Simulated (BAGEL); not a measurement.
# SiH2F− (SMILES F[SiH2-]): HF/STO-3G (density fitting with qzvpp-jkfit)

What is the energy change on altering one bond length of SiH2F− at HF/STO-3G (density fitting with qzvpp-jkfit)? 

The results are computed with BAGEL 1.2.2.

6 further runs of the same task are left out: 6 set aside as unsound or not needed.

**1. The molecule**

SiH2F−: 4 atoms, total charge -1, spin state singlet. SMILES: `F[SiH2-]`. Geometry: relaxed at GFN2-xTB.

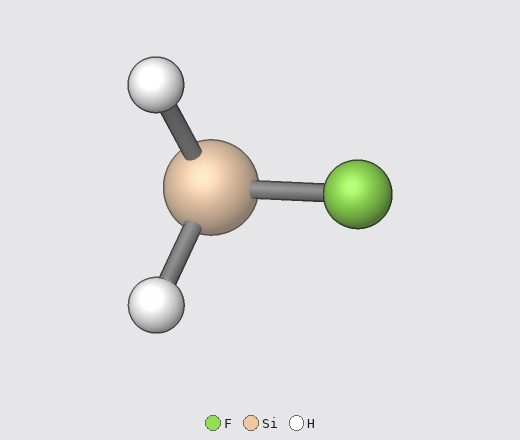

Viewed from a chosen angle; fluorine green, silicon light orange, hydrogen white.

**2. A single-point energy at HF/STO-3G (density fitting with qzvpp-jkfit)**

File job.json:

```json
{ "bagel" : [

{
  "title" : "molecule",
  "basis" : "sto-3g",
  "df_basis" : "qzvpp-jkfit",
  "angstrom" : true,
  "geometry" : [
    { "atom" : "F", "xyz" : [    1.224230,    0.690850,   -0.383870 ] },
    { "atom" : "Si", "xyz" : [   -0.114010,   -0.391590,   -0.440070 ] },
    { "atom" : "H", "xyz" : [   -1.185360,    0.658330,   -0.143280 ] },
    { "atom" : "H", "xyz" : [    0.075140,   -0.957590,    0.967210 ] }
  ]
},
{ "title" : "hf", "charge" : -1 },
{ "title" : "print", "file" : "orbitals.molden", "orbitals" : true }

]}
```

Started as:

```console
$ BAGEL_NUM_THREADS=1 BAGEL job.json > job.out
```

The log of the run:

```text
* using 1 threads per process

  ===============================================================
  ===============================================================

  *** Geometry ***

  { "atom" : "F", "xyz" : [      2.313459,      1.305517,     -0.725409 ] },
  { "atom" : "Si", "xyz" : [     -0.215448,     -0.739998,     -0.831612 ] },
  { "atom" : "H", "xyz" : [     -2.240006,      1.244063,     -0.270760 ] },
  { "atom" : "H", "xyz" : [      0.141994,     -1.809583,      1.827762 ] },

  Number of auxiliary basis functions:      241

  Since a DF basis is specified, we compute 2- and 3-index integrals:
    o Being stored without compression. Storage requirement is 0.000 GB

  Number of basis functions:       16
  Number of electrons      :       25

    * METHOD: MOLECULE                             0.03

  *** RHF ***

  === Nuclear Repulsion ===
    52.5694506302

      * DIIS with orbital gradients will be used.

  === RHF iteration (sto-3g) ===
      0       -384.54768865          0.01710974           0.00
      1       -384.58679905          0.00285208           0.00
      2       -384.58831031          0.00090856           0.00
      3       -384.58851359          0.00010147           0.00
      4       -384.58851587          0.00001466           0.00
      5       -384.58851591          0.00000354           0.00
      6       -384.58851591          0.00000098           0.00
      7       -384.58851591          0.00000012           0.00
      8       -384.58851591          0.00000002           0.00
      9       -384.58851591          0.00000000           0.00
    * SCF iteration converged.

    * Permanent dipole moment:
           (   -0.434038,    -0.198963,     0.201912) a.u.

    * METHOD: HF                                   0.04

    * METHOD: PRINT                                0.00

  ===============================================================
```

Run time: 0.2 s. Hardware: 1 thread of Arm Neoverse V2, shared host.

**3. The distorted shape**

File hf.json:

```json
{ "bagel": [

{
  "title": "molecule",
  "basis": "sto-3g",
  "df_basis": "qzvpp-jkfit",
  "angstrom": true,
  "geometry": [
    { "atom": "F", "xyz": [    1.893357,    1.232076,   -0.355770 ] },
    { "atom": "Si", "xyz": [   -0.114010,   -0.391590,   -0.440070 ] },
    { "atom": "H", "xyz": [   -1.185360,    0.658330,   -0.143280 ] },
    { "atom": "H", "xyz": [    0.075140,   -0.957590,    0.967210 ] }
  ]
},
{
  "title": "hf",
  "charge": -1
},
{
  "title": "print",
  "file": "orbitals.molden",
  "orbitals": true
}

]}
```

Started as:

```console
$ BAGEL_NUM_THREADS=1 BAGEL hf.json > hf.out
```

The log of the run:

```text
* using 1 threads per process

  ===============================================================
  ===============================================================

  *** Geometry ***

  { "atom" : "F", "xyz" : [      3.577926,      2.328286,     -0.672308 ] },
  { "atom" : "Si", "xyz" : [     -0.215448,     -0.739998,     -0.831612 ] },
  { "atom" : "H", "xyz" : [     -2.240006,      1.244063,     -0.270760 ] },
  { "atom" : "H", "xyz" : [      0.141994,     -1.809583,      1.827762 ] },

  Number of auxiliary basis functions:      241

  Since a DF basis is specified, we compute 2- and 3-index integrals:
    o Being stored without compression. Storage requirement is 0.000 GB

  Number of basis functions:       16
  Number of electrons      :       25

    * METHOD: MOLECULE                             0.03

  *** RHF ***

  === Nuclear Repulsion ===
    38.7648079405

      * DIIS with orbital gradients will be used.

  === RHF iteration (sto-3g) ===
      0       -384.32755756          0.01572378           0.00
      1       -384.41223777          0.00785899           0.00
      2       -384.41914169          0.00173144           0.00
      3       -384.42001407          0.00067415           0.00
      4       -384.42012145          0.00022161           0.00
      5       -384.42013663          0.00003620           0.00
      6       -384.42013698          0.00000946           0.00
      7       -384.42013701          0.00000448           0.00
      8       -384.42013702          0.00000157           0.00
      9       -384.42013703          0.00000024           0.00
     10       -384.42013703          0.00000004           0.00
     11       -384.42013703          0.00000000           0.00
    * SCF iteration converged.

    * Permanent dipole moment:
           (    0.470523,     0.405871,     0.055546) a.u.

    * METHOD: HF                                   0.04

    * METHOD: PRINT                                0.00

  ===============================================================
```

Wall time 0.2 s (1 thread of Arm Neoverse V2, shared host).

**4. Results**

At HF/STO-3G (density fitting with qzvpp-jkfit):

| quantity | value |
| --- | --- |
| first shape: total energy | -384.58852 Eh |
| first shape: HOMO energy | 3.37 eV |
| first shape: LUMO energy | 21.60 eV |
| first shape: HOMO–LUMO gap (to an unbound level, set by the basis) | 18.23 eV |
| distorted shape: total energy | -384.42014 Eh |
| distorted shape: HOMO energy | 3.43 eV |
| distorted shape: LUMO energy | 14.18 eV |
| distorted shape: HOMO–LUMO gap (to an unbound level, set by the basis) | 10.75 eV |
| energy change with the F1–Si2 bond stretched from 1.722 to 2.583 Å | 4.582 eV |

With the F1–Si2 bond stretched from 1.722 to 2.583 Å the energy rises by 4.58 eV (442 kJ/mol). The first shape isn't relaxed at this level, so the change isn't measured from a minimum. The minimal basis adds a large error of its own. The HOMO (first shape) lies at positive energy, 3.37 eV: the electron is unbound at this level or held by a compact basis; values depend on the basis. The HOMO (distorted shape) lies at positive energy, 3.43 eV: the electron is unbound at this level or held by a compact basis; values depend on the basis.
